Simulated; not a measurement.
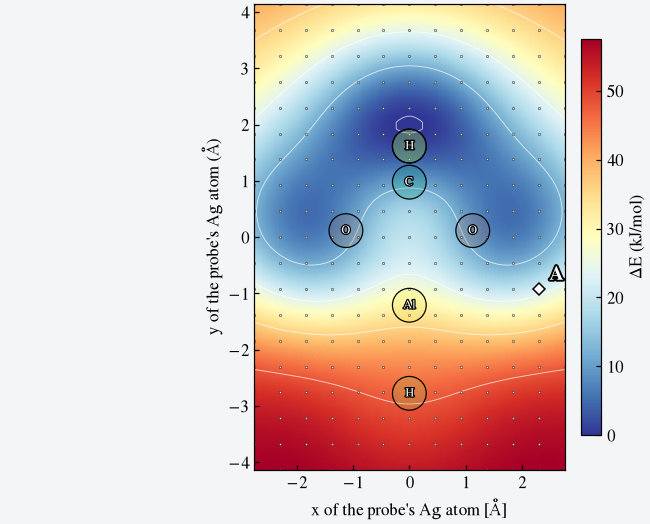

CH₃AlO₂ (SMILES C1[O][AlH][O]1) with the probe Ag+. The probe is moved over a plane parallel to the molecule's main plane, 3.20 Å above it. Coordinates scanned: (1) x of the probe's Ag atom; (2) y of the probe's Ag atom. Nothing is relaxed (molecule and probe rigid). The grid has 13 × 19 points; 133 points were computed and 114 follow by symmetry. Points are written as (first, second). All energies are given in kJ/mol relative to the lowest grid point. All numbers below come from RKS PBE0-D4/def2-SVP.

The picture shows a smooth colour map with a few white contour lines, dots at the grid points, labelled circles for the molecule's atoms, projected on the plane, the point A. Between grid points the surface is interpolated.

**Is A at rest? If not, where is it pushed?**

A, at (2.30 Å, −0.92 Å), is not a stationary point. The computed force is 0.21 eV/Å in the plane, pointing up in the picture (components −0.07 and 0.20 eV/Å).

The run behind this (8 atoms in its input) needed 25 min on one thread of Arm Neoverse N1. The command was `dft run input.yaml --threads 1 --pin off --max-ram 2560MiB --backend cpu --events-out ev --progress --plain --runs-dir out`. The host was shared, so the time is rough. The program was a development build.
